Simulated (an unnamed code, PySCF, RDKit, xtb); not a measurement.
**Solving CSeS, step by step**

Only the formula CSeS is given. Aim: find the structure of lowest free energy at 298.15 K, then its properties.

The funnel: GFN2-xTB relaxations, single points with a density functional, relaxations at PBE0-D3(BJ)/pcseg-1, harmonic vibrations, and a last energy at a higher level. All values are calculated.

3 further runs of the same task are left out: 3 set aside as unsound or not needed.

## 1. Possible bonding patterns

All bonding patterns within simple valence rules are listed by program: one Lewis structure each, at most two rings and one unusual centre or charged pair. O–O, O–halogen and N–halogen bonds and N–N–N chains are not drawn. That gives 1 candidate.

```
label    SMILES     spin
 c008  S=C=[Se]  singlet
```

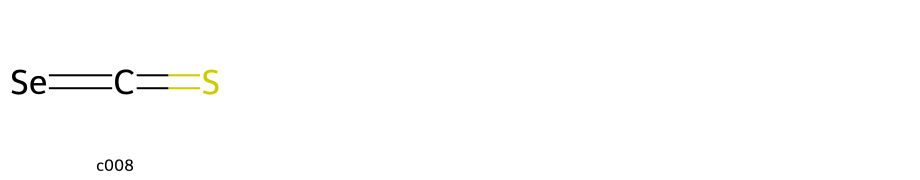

Structural formulas of the candidates.

Candidates are built by distance geometry, with a force field where one applies, in up to four conformers (letters a to d). 2 starts with atoms placed at random are added, to find patterns that the rules miss.

## 2. Search with GFN2-xTB

All 3 starts are relaxed the same way. One of them, c715 (atoms placed at random), in full:

The input, start.xyz:

```xyz
3
c715
C     -0.191140    -1.503200    -0.467650
S      0.166370     0.195460     1.662280
Se    -0.939820    -0.060310     0.105970
```

Run with:

```
$ xtb start.xyz --gfn 2 --opt
```

Output, shortened:

```text
* xtb version 6.7.1
[...]
          :  # basis functions                  24          :
[...]
          :  # electrons                        16          :
[...]
          :  Hamiltonian                  GFN2-xTB          :
[...]
          :  net charge                          0          :
          :  unpaired electrons                  0          :
[...]
   *** convergence criteria satisfied after 20 iterations ***
[...]
   *** GEOMETRY OPTIMIZATION CONVERGED AFTER 13 ITERATIONS ***
[...]
   *** convergence criteria satisfied after 3 iterations ***
[...]
         ::                     SUMMARY                     ::
         :::::::::::::::::::::::::::::::::::::::::::::::::::::
         :: total energy              -8.465431109782 Eh    ::
         :: gradient norm              0.000012696015 Eh/a0 ::
         :: HOMO-LUMO gap              1.605122213354 eV    ::
         ::.................................................::
         :: SCC energy                -8.496099362590 Eh    ::
         :: -> isotropic ES           -0.006548551101 Eh    ::
         :: -> anisotropic ES          0.001689884507 Eh    ::
         :: -> anisotropic XC          0.003642318929 Eh    ::
         :: -> dispersion             -0.002200227269 Eh    ::
         :: repulsion energy           0.030668252808 Eh    ::
         :: add. restraining           0.000000000000 Eh    ::
         :: total charge              -0.000000000000 e     ::
         :::::::::::::::::::::::::::::::::::::::::::::::::::::
[...]
         8        2.0000           -0.3918286             -10.6622 (HOMO)
         9                         -0.3328414              -9.0571 (LUMO)
[...]
     #   Z          covCN         q      C6AA      α(0)
     1   6 C        1.952    -0.090    33.546     9.353
     2  16 S        1.937     0.065   138.434    19.803
     3  34 Se       1.938     0.025   234.875    26.705
[...]
     #   Z sym  total        # sym  WBO       # sym  WBO       # sym  WBO
 ---------------------------------------------------------------------------
     1   6 C    2.981 --     2 S    1.546     3 Se   1.435
     2  16 S    2.706 --     1 C    1.546     3 Se   1.159
     3  34 Se   2.594 --     1 C    1.435     2 S    1.159
 ---------------------------------------------------------------------------
[...]
molecular dipole:
                 x           y           z       tot (Debye)
 q only:       -0.027       0.182       0.152
   full:       -0.158       0.468       0.285       1.450
molecular quadrupole (traceless):
[...]
          | TOTAL ENERGY               -8.465431109782 Eh   |
          | GRADIENT NORM               0.000012696015 Eh/α |
          | HOMO-LUMO GAP               1.605122213354 eV   |
           -------------------------------------------------
[...]
```

## 3. Distinct minima at GFN2-xTB

3 of the 3 relaxations converged; 1 ended on a minimum already found. 2 distinct structures remain:

```
label   start     SMILES after     spin  energy (kcal/mol)
c008a   drawn         S=C=[Se]  singlet                0.0
 c715  random  [C-]1=[S+][Se]1  singlet               45.3
```

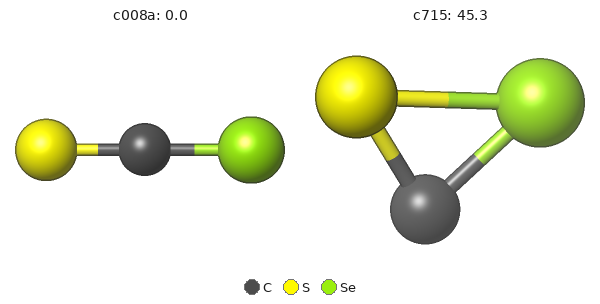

The 2 lowest minima that did not fall apart, with their GFN2-xTB energies in kcal/mol.

## 4. Screening with a density functional

A choice of the minima (the low ones first, few conformers of a pattern, up to a cap) and the lowest that fell apart get a single point at r2SCAN-D4/def2-SVP on the tight-binding geometry, and one at HF/STO-3G for comparison. The lowest singlets are also tried as triplets at the same geometry (label ending in t). The first, c008a:

The input, input.yaml:

```yaml
crystal:
  periodic: [false, false, false]
  atoms:
    - symbol: C
      position_ang: [-2.274456, 0.067858, 2.150027]
    - symbol: S
      position_ang: [-3.537174, 0.946808, 2.362554]
    - symbol: Se
      position_ang: [-0.914123, -0.886417, 1.907862]
basis:
  gaussian:
    orbitals: def2-SVP
total_charge: 0
scf:
  lower_state_search: "off"
hamiltonian:
  xc: {name: r2SCAN}
  dispersion: d4
```

Run with:

```
$ dft run input.yaml --threads 1 --pin off --max-ram 2610MiB --events-out events.jsonl --progress --plain --runs-dir runs
```

Output, shortened:

```text
Warning: RAYON_NUM_THREADS=1 ignored (pool sized by the plan → 1); use --threads N
Functional definition: r2SCAN
  name "r2SCAN"
[...]
709 factors; their error is unknown
[...]
mean field -77208.22326152 eV, -2837.3498712473 hartree, gradient 7.4e-6 eV, S^2 0.000000; 0 other end points of the search recorded, 0 dependent functions left out
reference -77208.22326717 eV, -2837.3498714551 hartree; 28, 28 occupied and 36, 36 virtual orbitals, 709 factors
Total energy: -77208.24007691 eV, -2837.3504892016 hartree
Checks for a lower state left out: stability, starts, cluster_reference, orbital_swaps, neighbouring_geometries, increment
```

Run time: 4.1 s. Hardware: 1 thread of AMD EPYC (Zen 3), shared host.

Relative energies in kcal/mol, each column from its lowest structure that stays in one piece:

```
 label           SMILES     spin  GFN2-xTB  HF/STO-3G  r2SCAN-D4/def2-SVP
 c008a         S=C=[Se]  singlet       0.0        0.0                 0.0
  c715  [C-]1=[S+][Se]1  singlet      45.3       68.9                73.6
c008at         S=C=[Se]  triplet         –          –                74.6
 c715t  [C-]1=[S+][Se]1  triplet         –          –               110.4
```

## 5. Third filter: density-functional geometries

3 candidates are relaxed at PBE0-D3(BJ)/pcseg-1 (chosen among the lowest in one piece, with other spins of them). The first, c008a:

The input, input.yaml:

```yaml
basis:
  gaussian: {orbitals: pcseg-1.json}
crystal:
  periodic: [false, false, false]
  atoms:
    - symbol: C
      position_ang: [-2.274456, 0.067858, 2.150027]
    - symbol: S
      position_ang: [-3.537174, 0.946808, 2.362554]
    - symbol: Se
      position_ang: [-0.914123, -0.886417, 1.907862]
hamiltonian: {xc: {name: PBE0}, dispersion: d3bj}
scf: {lower_state_search: "off"}
relax: {f_tol: 0.003}
```

The basis set pcseg-1 is read from a file made from the Basis Set Exchange's data (not shown).

Run with:

```
$ dft run input.yaml --threads 1 --pin off --max-ram 2610MiB --events-out events.jsonl --progress --plain --runs-dir runs
```

Output, shortened:

```text
Warning: RAYON_NUM_THREADS=1 ignored (pool sized by the plan → 1); use --threads N
[...]
Functional definition: PBE0
  name "PBE0"
[...]
618 factors; integrals over basis functions are off by at most 2.8e-4 eV
[...]
mean field -77200.51464905 eV, -2837.0665849642 hartree, gradient 8.8e-7 eV, S^2 0.000000; 0 other end points of the search recorded, 0 dependent functions left out
[...]
reference -77200.51466715 eV, -2837.0665856295 hartree; 28, 28 occupied and 31, 31 virtual orbitals, 618 factors
relax step   1: F+E_penalty+E_count = -77200.58507348 eV  Δ(F+E_penalty+E_count) = +0.000e0 eV  max|allowed force component| = 6.576e-1 eV/Å  Δτ_max = 0.0000 Å  (15 SCF iters, accepted)
[...]
relax step   5: F+E_penalty+E_count = -77200.59271063 eV  Δ(F+E_penalty+E_count) = -1.763e-5 eV  max|allowed force component| = 1.049e-2 eV/Å  Δτ_max = 0.0007 Å  (14 SCF iters, accepted)
[...]
relax step   6: F+E_penalty+E_count = -77200.59272295 eV  Δ(F+E_penalty+E_count) = -1.232e-5 eV  max|allowed force component| = 1.253e-4 eV/Å  Δτ_max = 0.0015 Å  (13 SCF iters, accepted)
Total energy: -77200.59274109 eV, -2837.0694547938 hartree
Atom 0 at    -2.280719     0.069879     2.146894 Å, force    -0.000036    -0.000048    -0.000125 eV/Å
Atom 1 at    -3.542218     0.951566     2.365636 Å, force     0.000011     0.000031     0.000067 eV/Å
Atom 2 at    -0.902816    -0.893196     1.907913 Å, force     0.000025     0.000018     0.000058 eV/Å
Dipole moment:     0.017837    -0.012470    -0.003100 e Å
Checks for a lower state left out: stability, starts, cluster_reference, orbital_swaps, neighbouring_geometries, increment
```

Run time: 21 s. Hardware: 1 thread of AMD EPYC (Zen 3), shared host.

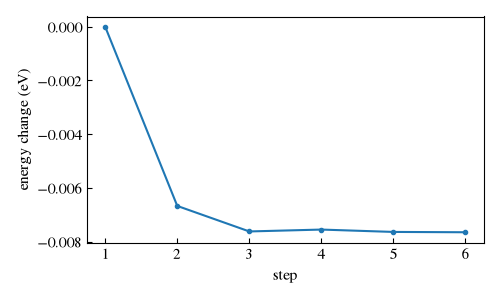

Energy along the run, all evaluated steps.

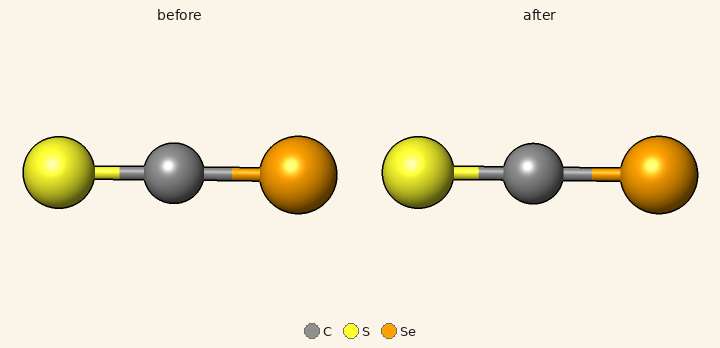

Before and after, at one scale.

After the run. Bond lengths: C1–S2 1.555 Å, C1–Se3 1.698 Å. Angles: S2–C1–Se3 180.0°.

## 6. The relaxed candidates

```
 label     spin  r2SCAN-D4/def2-SVP (kcal/mol)  PBE0-D3(BJ)/pcseg-1, relaxed (kcal/mol)     time
 c008a  singlet                            0.0                                      0.0     21 s
c008at  triplet                           74.6                                     53.7  4.2 min
  c715  singlet                           73.6                                     65.6     24 s
```

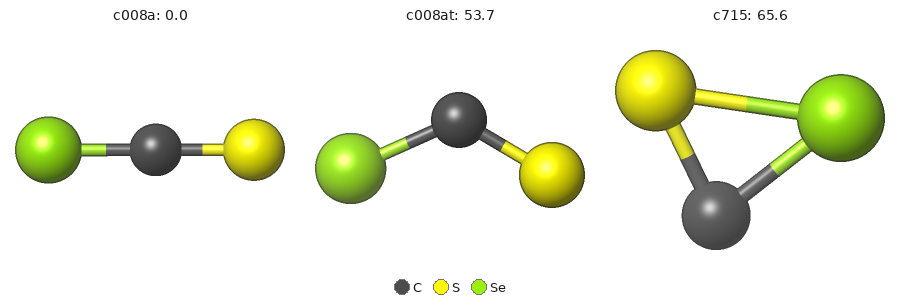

The relaxed structures, with energies at PBE0-D3(BJ)/pcseg-1 in kcal/mol.

## 7. Harmonic analysis of the finalists

The lowest few in one piece go on as finalists. Harmonic vibrations at PBE0-D3(BJ)/pcseg-1 test each finalist and give the zero-point energy and the thermal terms. The first, c008a:

The input, input.yaml:

```yaml
crystal:
  periodic: [false, false, false]
  atoms:
    - {symbol: C, position_ang: [0.000000, 0.000000, -0.047823]}
    - {symbol: S, position_ang: [0.000000, 0.000000, -1.602365]}
    - {symbol: Se, position_ang: [0.000000, 0.000000, 1.650188]}
basis:
  gaussian:
    orbitals: pcseg-1.json
hamiltonian:
  xc: {name: PBE0}
  dispersion: d3bj
scf:
  lower_state_search: "off"
phonons: {}
```

The basis set pcseg-1 is read from a file made from the Basis Set Exchange's data (not shown).

Run with:

```
$ dft run input.yaml --threads 1 --pin off --max-ram 2610MiB --events-out events.jsonl --progress --plain --runs-dir runs
```

Output, shortened:

```text
Warning: RAYON_NUM_THREADS=1 ignored (pool sized by the plan → 1); use --threads N
[... 2 set-up lines as earlier in the session ...]
[...]
617 factors; integrals over basis functions are off by at most 3.1e-4 eV
[...]
mean field -77200.52246968 eV, -2837.0668723672 hartree, gradient 4.1e-6 eV, S^2 0.000000; 0 other end points of the search recorded, 0 dependent functions left out
[...]
reference -77200.52248782 eV, -2837.0668730338 hartree; 28, 28 occupied and 31, 31 virtual orbitals, 617 factors
[...]
617 factors; integrals over basis functions are off by at most 3.1e-4 eV
mean field -77200.52245432 eV, -2837.0668718025 hartree, gradient 2.0e-6 eV, S^2 0.000000; 0 other end points of the search recorded, 0 dependent functions left out
[...]
reference -77200.52247246 eV, -2837.0668724692 hartree; 28, 28 occupied and 31, 31 virtual orbitals, 617 factors
[...]
617 factors; integrals over basis functions are off by at most 3.1e-4 eV
[...]
reference -77200.52238363 eV, -2837.0668692049 hartree; 28, 28 occupied and 31, 31 virtual orbitals, 617 factors
[...]
617 factors; integrals over basis functions are off by at most 3.1e-4 eV
mean field -77200.52232140 eV, -2837.0668669178 hartree, gradient 2.1e-6 eV, S^2 0.000000; 0 other end points of the search recorded, 0 dependent functions left out
[...]
reference -77200.52233953 eV, -2837.0668675843 hartree; 28, 28 occupied and 31, 31 virtual orbitals, 617 factors
Total energy: -77200.59274138 eV, -2837.0694548045 hartree
Atom 0 at     0.000000     0.000000    -0.047823 Å, force    -0.000000     0.000000     0.000023 eV/Å
Atom 1 at     0.000000     0.000000    -1.602365 Å, force     0.000000    -0.000000    -0.000035 eV/Å
Atom 2 at     0.000000     0.000000     1.650188 Å, force     0.000000    -0.000000     0.000012 eV/Å
Dipole moment:    -0.000000    -0.000000     0.021983 e Å
Vibrations: 355.75 355.75 531.26 1492.08 cm⁻¹, zero-point energy 0.169538 eV
Checks for a lower state left out: stability, starts, cluster_reference, orbital_swaps, neighbouring_geometries, increment
```

It took 58 s on 1 thread of AMD EPYC (Zen 3), shared host.

## 8. Zero-point energy and free-energy terms

At 298.15 K and 1 atm, ideal gas, rigid rotor and harmonic oscillator:

```
 label           SMILES     spin  point group  lowest mode (cm⁻¹)  zero-point (kcal/mol)  G − E (kcal/mol)
 c008a         S=C=[Se]  singlet          C∞v                 356                    3.9             -11.7
c008at         S=C=[Se]  triplet           Cs                 227                    2.8             -15.0
  c715  [C-]1=[S+][Se]1  singlet           Cs                 404                    2.5             -14.5
```

## 9. Last filter: a higher level

Each finalist gets a single point at CCSD(T)/def2-TZVPP.

c008a, CCSD(T)/def2-TZVPP:

The input, input.yaml:

```yaml
crystal:
  periodic: [false, false, false]
  atoms:
    - symbol: C
      position_ang: [0.000000, 0.000000, -0.047823]
    - symbol: S
      position_ang: [0.000000, 0.000000, -1.602365]
    - symbol: Se
      position_ang: [0.000000, 0.000000, 1.650188]
basis:
  gaussian: {orbitals: def2-TZVPP}
correlation: {method: ccsd_t, frozen_orbitals: {S: 5, C: 1, Se: 9}}
```

Run with:

```
$ dft run input.yaml --threads 1 --pin off --max-ram 2610MiB --events-out events.jsonl --progress --plain --runs-dir runs
```

Output, shortened:

```text
Warning: RAYON_NUM_THREADS=1 ignored (pool sized by the plan → 1); use --threads N
Functional definition: HF
  name "HF"
[...]
765 factors; integrals over basis functions are off by at most 1.4e-3 eV
[...]
mean field -77151.00264398 eV, -2835.2470523385 hartree, gradient 2.4e-6 eV, S^2 0.000000; 0 other end points of the search recorded, 0 dependent functions left out
15 core orbitals not correlated: weight in the atoms' cores, before any rotation towards them, 1.000 or more for the frozen orbitals, at most 0.000 for the correlated occupied ones
reference -77151.00264398 eV, -2835.2470523385 hartree; 13, 13 occupied and 93, 93 virtual orbitals, 765 factors
second order -16.21170856 eV of doubles, -0.00000000 eV of singles
cycle   1  -15.49293387 eV  change    7.2e-1 eV  update   1.5e-1
[...]
cycle  10  -16.20244812 eV  change    9.6e-6 eV  update   1.7e-5
perturbative correction -1.01851564 eV, -0.0374297594 hartree
Total energy: -77168.22360774 eV, -2835.8799110839 hartree
```

It took 25 s on 1 thread of AMD EPYC (Zen 3), shared host; peak memory 0.42 GiB.

## 10. c008at at CCSD(T)/def2-TZVPP

The input, input.yaml:

```yaml
basis:
  gaussian: {orbitals: def2-TZVPP}
crystal:
  periodic: [false, false, false]
  atoms:
    - {symbol: C, position_ang: [-2.117958, 0.233442, 2.615188]}
    - {symbol: S, position_ang: [-3.536212, 0.802487, 2.105197]}
    - {symbol: Se, position_ang: [-1.071584, -0.907680, 1.700058]}
magnetization: {spin_polarized: true, initial_magnetization: 2}
correlation: {method: ccsd_t, frozen_orbitals: {S: 5, C: 1, Se: 9}}
scf: {omitted_lower_state_checks: [cluster_reference]}
```

Run with:

```
$ dft run input.yaml --threads 1 --pin off --max-ram 2610MiB --events-out events.jsonl --progress --plain --runs-dir runs
```

Output, shortened:

```text
Warning: RAYON_NUM_THREADS=1 ignored (pool sized by the plan → 1); use --threads N
[... 2 set-up lines as earlier in the session ...]
[...]
768 factors; integrals over basis functions are off by at most 6.6e-4 eV
[...]
mean field -77149.46240323 eV, -2835.1904495350 hartree, gradient 2.1e-6 eV, S^2 2.037109; 8 other end points of the search recorded, 0 dependent functions left out
15 core orbitals not correlated: weight in the atoms' cores, before any rotation towards them, 1.000 or more for the frozen orbitals, at most 0.000 for the correlated occupied ones
reference -77149.46240323 eV, -2835.1904495350 hartree; 14, 12 occupied and 92, 94 virtual orbitals, 768 factors
second order -14.81227652 eV of doubles, -0.00000000 eV of singles
cycle   1  -14.75107476 eV  change    6.1e-2 eV  update   1.3e-1
[...]
cycle  12  -15.40782796 eV  change    1.8e-5 eV  update   3.0e-5
perturbative correction -0.86744934 eV, -0.0318781751 hartree
Total energy: -77165.73768053 eV, -2835.7885549439 hartree
Checks for a lower state left out: cluster_reference
```

Wall time 1.9 min (1 thread of AMD EPYC (Zen 3), shared host); peak memory 0.81 GiB.

For c715 the log finds that unrestricted Hartree-Fock orbitals lie lower, a sign to watch the closed-shell reference there.

## 11. The ranking

Energies in kcal/mol from c008a; G adds the thermal terms to the CCSD(T)/def2-TZVPP energy. The columns left of the relaxed level are at the tight-binding geometries.

```
 label           SMILES     spin  r2SCAN-D4/def2-SVP  PBE0-D3(BJ)/pcseg-1  HF/def2-TZVPP  MP2/def2-TZVPP  CCSD(T)/def2-TZVPP     G  share at equilibrium     T1
 c008a         S=C=[Se]  singlet                 0.0                  0.0            0.0             0.0                 0.0   0.0               100.0 %  0.017
c008at         S=C=[Se]  triplet                74.6                 53.7           35.5            67.8                57.3  54.0               < 0.1 %  0.024
  c715  [C-]1=[S+][Se]1  singlet                73.6                 65.6           60.5            70.0                61.3  58.4               < 0.1 %  0.021
```

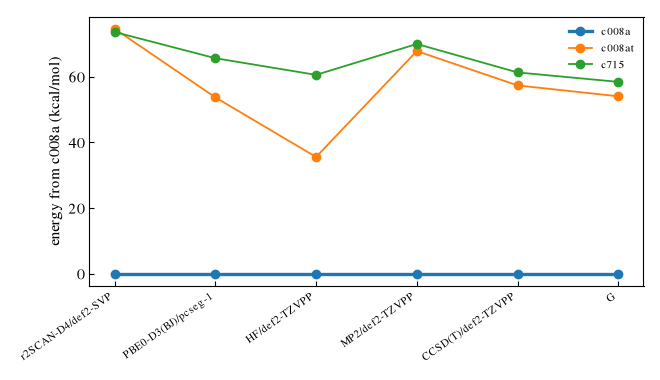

The finalists at each level, measured from c008a.

Lowest found: c008a, `S=C=[Se]`, a singlet of point group C∞v. Bond lengths: C1–S2 1.555 Å, C1–Se3 1.698 Å. Angles: S2–C1–Se3 180.0°.

```xyz
3

C     0.0000    0.0000   -0.0478
S     0.0000    0.0000   -1.6024
Se    0.0000    0.0000    1.6502
```

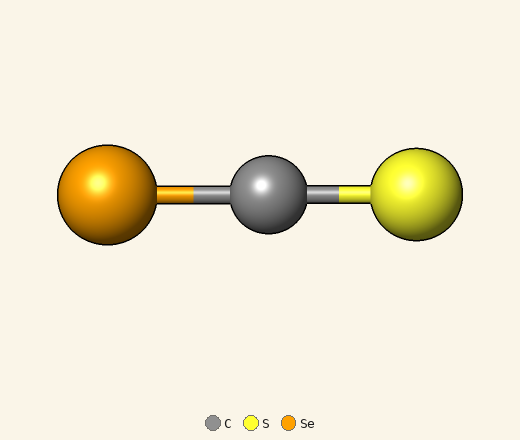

The lowest structure found, seen from a chosen angle (carbon grey, sulfur yellow, selenium orange).

## 12. Density, orbitals and dipole (PBE0/def2-TZVPD)

The input, input.yaml:

```yaml
crystal:
  periodic: [false, false, false]
  atoms:
    - {symbol: C, position_ang: [0.000000, 0.000000, -0.047823]}
    - {symbol: S, position_ang: [0.000000, 0.000000, -1.602365]}
    - {symbol: Se, position_ang: [0.000000, 0.000000, 1.650188]}
basis:
  gaussian:
    orbitals: def2-TZVPD
hamiltonian:
  xc: pbe0
output: {forces: true, orbitals: {seedname: orbitals}}
```

Run with:

```
$ dft run input.yaml --threads 1 --pin off --max-ram 2610MiB --events-out events.jsonl --progress --plain --runs-dir runs
```

Output, shortened:

```text
Warning: RAYON_NUM_THREADS=1 ignored (pool sized by the plan → 1); use --threads N
[... 2 set-up lines as earlier in the session ...]
[...]
942 factors; their error is unknown
[...]
mean field -77209.61398949 eV, -2837.4009795578 hartree, gradient 6.5e-5 eV, S^2 0.000000; 0 other end points of the search recorded, 0 dependent functions left out
[...]
reference -77209.61402637 eV, -2837.4009809129 hartree; 28, 28 occupied and 112, 112 virtual orbitals, 942 factors
Total energy: -77209.61402637 eV, -2837.4009809129 hartree
Atom 0 at     0.000000     0.000000    -0.047823 Å, force    -0.000000     0.000000    -0.248782 eV/Å
Atom 1 at     0.000000     0.000000    -1.602365 Å, force     0.000000    -0.000000     0.506321 eV/Å
Atom 2 at     0.000000     0.000000     1.650188 Å, force     0.000000    -0.000000    -0.257539 eV/Å
Dipole moment:     0.000000     0.000000     0.005050 e Å
```

Run time: 13 s. Hardware: 1 thread of AMD EPYC (Zen 3), shared host.

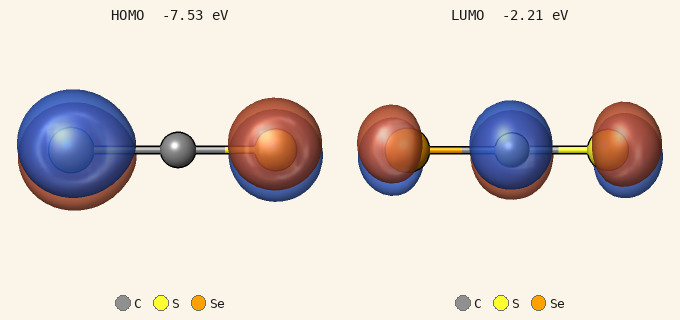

Frontier orbitals of this run, surfaces at ±0.2 Å^-3/2.

[end of part 1 of 2]
